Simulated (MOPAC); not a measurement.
**PM6-D3H4 run of CH5ClGeN2O (SMILES [NH2][Ge]([NH2])([Cl])[CH]=O)**

Aim: the electrostatic solvation energy at fixed shape (COSMO, benzene) of CH5ClGeN2O at PM6-D3H4, from 2 runs. 

Program for the calculation: MOPAC 23.2.5.

5 further runs of the same task are left out: 2 that didn't finish, 3 set aside as unsound or not needed.

### Step 1. The structure to begin with

The species is CH5ClGeN2O (11 atoms), meant as a singlet with charge 0. As SMILES, `[NH2][Ge]([NH2])([Cl])[CH]=O`. The shape comes from a force field and isn't a relaxed structure. This is one conformer, not always the lowest.

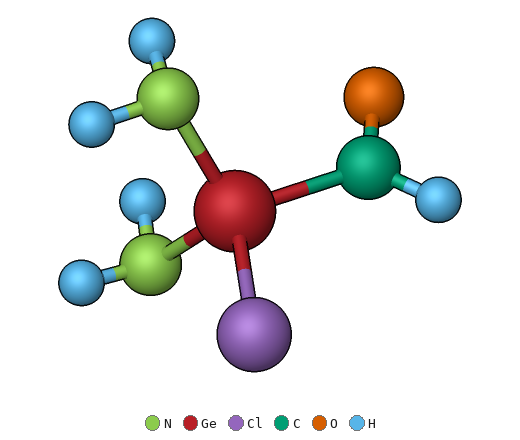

Viewed from a chosen angle; nitrogen green, germanium red, chlorine purple, carbon teal, oxygen orange, hydrogen blue.

### Step 2. Energy and one-electron properties at PM6-D3H4

Input file ch5clgen2o.mop:

```
PRTINT SUPER 1SCF PM6-D3H4 AUX(PRECISION=9) THREADS=1


N     0.000000  0    0.000000  0    0.000000  0   0   0   0
Ge    1.900313  1    0.000000  0    0.000000  0   1   0   0
N     1.844614  1  108.883690  1    0.000000  0   2   1   0
Cl    2.222989  1  108.715340  1 -118.198920  1   2   3   1
C     1.916284  1  109.200700  1  121.544620  1   2   3   1
O     1.228128  1  119.812230  1  -58.313730  1   5   2   3
H     1.004847  1  106.529800  1  -57.391560  1   1   2   3
H     1.026108  1  110.011480  1 -110.615200  1   1   7   2
H     1.054784  1  110.861960  1  -57.189560  1   3   2   1
H     1.081267  1  103.926680  1 -115.624770  1   3   9   2
H     1.058983  1  118.523550  1 -176.787140  1   5   6   2
```

Command:

```bash
$ mopac ch5clgen2o.mop
```

ch5clgen2o.out:

```text
MOPAC v23.2.5
PM6-D3H4 CALCULATION RESULTS
[...]
           Empirical Formula: C H5 N2 O Ge Cl  =    11 atoms
      MOLECULAR POINT GROUP   :   C1
[...]
     SCF FIELD WAS ACHIEVED
[...]
          FINAL HEAT OF FORMATION =        -38.34918 KCAL/MOL =    -160.45295 KJ/MOL
          COSMO AREA              =        145.93 SQUARE ANGSTROMS
          COSMO VOLUME            =        140.47 CUBIC ANGSTROMS
          IONIZATION POTENTIAL    =          9.937963 EV
          HOMO LUMO ENERGIES (EV) =         -9.938 -1.086
          NO. OF FILLED LEVELS    =         18
          MOLECULAR WEIGHT        =        169.1063         POINT GROUP:  C1
[...]
                             CARTESIAN COORDINATES
   1    N        0.000000000     0.000000000     0.000000000
   2   Ge        1.900313000     0.000000000     0.000000000
   3    N        2.497318797     1.745332314     0.000000000
   4   Cl        2.610808292    -0.996888313     1.855556581
   5    C        2.592144770    -0.902720693    -1.542273816
   6    O        2.343601655    -0.471276106    -2.664940406
   7    H       -0.285893036     0.519127442     0.811473576
   8    H       -0.225534896     0.526714780    -0.851236265
   9    H        2.113558431     2.273595274    -0.828393333
  10    H        2.059638527     2.245342685     0.852973585
  11    H        3.231624777    -1.742115231    -1.453239429
[...]
              NET ATOMIC CHARGES AND DIPOLE CONTRIBUTIONS
  ATOM NO.   TYPE          CHARGE      No. of ELECS.   s-Pop       p-Pop       d-Pop
    1          N          -0.686289        5.6863     1.64982     4.03647
    2         Ge           0.885584        3.1144     1.15803     1.95639
    3          N          -0.711214        5.7112     1.66046     4.05075
    4         Cl          -0.326320        7.3263     1.99724     5.32622     0.00286
    5          C           0.179252        3.8207     1.18570     2.63504
    6          O          -0.386829        6.3868     1.86270     4.52413
    7          H           0.223567        0.7764     0.77643
    8          H           0.224365        0.7756     0.77564
    9          H           0.236778        0.7632     0.76322
   10          H           0.233060        0.7669     0.76694
   11          H           0.128046        0.8720     0.87195
 DIPOLE           X         Y         Z       TOTAL
 POINT-CHG.    -0.516     0.852    -0.212     1.018
 HYBRID        -0.808     1.373     0.039     1.593
 SUM           -1.324     2.224    -0.173     2.594
[...]
 * JOB ENDED NORMALLY *
[...]
```

Wall time 0.04 s (1 thread of Arm Neoverse N1, shared host).

Atomic charges (e):

| atom | program's own |
| --- | --- |
| N1 | -0.686 |
| Ge2 | +0.886 |
| N3 | -0.711 |
| Cl4 | -0.326 |
| C5 | +0.179 |
| O6 | -0.387 |
| H7 | +0.224 |
| H8 | +0.224 |
| H9 | +0.237 |
| H10 | +0.233 |
| H11 | +0.128 |

### Step 3. Energy and one-electron properties at PM6-D3H4 (COSMO benzene)

Input file calc.mop:

```
PM6-D3H4 EPS=2.27 1SCF SUPER PRTINT AUX(PRECISION=9) THREADS=1
CH5ClGeN2O properties

N     0.000000  0    0.000000  0    0.000000  0   0   0   0
Ge    1.900313  1    0.000000  0    0.000000  0   1   0   0
N     1.844614  1  108.883690  1    0.000000  0   2   1   0
Cl    2.222989  1  108.715340  1 -118.198920  1   2   3   1
C     1.916284  1  109.200700  1  121.544620  1   2   3   1
O     1.228128  1  119.812230  1  -58.313730  1   5   2   3
H     1.004847  1  106.529800  1  -57.391560  1   1   2   3
H     1.026108  1  110.011480  1 -110.615200  1   1   7   2
H     1.054784  1  110.861960  1  -57.189560  1   3   2   1
H     1.081267  1  103.926680  1 -115.624770  1   3   9   2
H     1.058983  1  118.523550  1 -176.787140  1   5   6   2
```

Command:

```bash
$ mopac calc.mop
```

calc.out:

```text
MOPAC v23.2.5
PM6-D3H4 CALCULATION RESULTS
[...]
           Empirical Formula: C H5 N2 O Ge Cl  =    11 atoms
      MOLECULAR POINT GROUP   :   C1
[...]
     SCF FIELD WAS ACHIEVED
[...]
          FINAL HEAT OF FORMATION =        -46.21001 KCAL/MOL =    -193.34266 KJ/MOL
          VAN DER WAALS AREA      =        145.93 SQUARE ANGSTROMS
          DIELECTRIC ENERGY       =         -0.35861 EV
          COSMO AREA              =        145.93 SQUARE ANGSTROMS
          COSMO VOLUME            =        140.47 CUBIC ANGSTROMS
          IONIZATION POTENTIAL    =          9.921879 EV
          HOMO LUMO ENERGIES (EV) =         -9.922 -1.069
          NO. OF FILLED LEVELS    =         18
          MOLECULAR WEIGHT        =        169.1063         POINT GROUP:  C1
[...]
                             CARTESIAN COORDINATES
   1    N        0.000000000     0.000000000     0.000000000
   2   Ge        1.900313000     0.000000000     0.000000000
   3    N        2.497318797     1.745332314     0.000000000
   4   Cl        2.610808292    -0.996888313     1.855556581
   5    C        2.592144770    -0.902720693    -1.542273816
   6    O        2.343601655    -0.471276106    -2.664940406
   7    H       -0.285893036     0.519127442     0.811473576
   8    H       -0.225534896     0.526714780    -0.851236265
   9    H        2.113558431     2.273595274    -0.828393333
  10    H        2.059638527     2.245342685     0.852973585
  11    H        3.231624777    -1.742115231    -1.453239429
[...]
              NET ATOMIC CHARGES AND DIPOLE CONTRIBUTIONS
  ATOM NO.   TYPE          CHARGE      No. of ELECS.   s-Pop       p-Pop       d-Pop
    1          N          -0.716449        5.7164     1.65160     4.06485
    2         Ge           0.923289        3.0767     1.15344     1.92327
    3          N          -0.742457        5.7425     1.66227     4.08019
    4         Cl          -0.357450        7.3575     1.99706     5.35753     0.00286
    5          C           0.194464        3.8055     1.18841     2.61712
    6          O          -0.420297        6.4203     1.86069     4.55960
    7          H           0.236385        0.7636     0.76362
    8          H           0.239684        0.7603     0.76032
    9          H           0.252971        0.7470     0.74703
   10          H           0.251091        0.7489     0.74891
   11          H           0.138770        0.8612     0.86123
 DIPOLE           X         Y         Z       TOTAL
 POINT-CHG.    -0.649     1.101    -0.252     1.302
 HYBRID        -0.800     1.349     0.045     1.569
 SUM           -1.449     2.449    -0.206     2.853
[...]
 * JOB ENDED NORMALLY *
[...]
```

It took 0.06 s on 1 thread of Arm Neoverse N1, shared host.

Atomic charges (e):

```
atom  program's own
  N1         -0.716
 Ge2         +0.923
  N3         -0.742
 Cl4         -0.357
  C5         +0.194
  O6         -0.420
  H7         +0.236
  H8         +0.240
  H9         +0.253
 H10         +0.251
 H11         +0.139
```

### Step 4. Results

At PM6-D3H4:

| quantity | value |
| --- | --- |
| gas phase: dipole moment | 2.59 D |
| gas phase: HOMO energy | -9.94 eV |
| gas phase: LUMO energy | -1.09 eV |
| gas phase: HOMO–LUMO gap | 8.85 eV |
| gas phase: heat of formation | -38.3 kcal/mol |
| COSMO, benzene: dipole moment | 2.85 D |
| COSMO, benzene: HOMO energy | -9.92 eV |
| COSMO, benzene: LUMO energy | -1.07 eV |
| COSMO, benzene: HOMO–LUMO gap | 8.85 eV |
| COSMO, benzene: heat of formation | -46.2 kcal/mol |
| energy change from gas to solvent at fixed shape | -0.341 eV |

What this shows: The solvent model (COSMO, benzene) lowers the energy by 0.34 eV (−32.9 kJ/mol) at the same shape. It holds the electrostatic part alone, without cavity or dispersion terms.
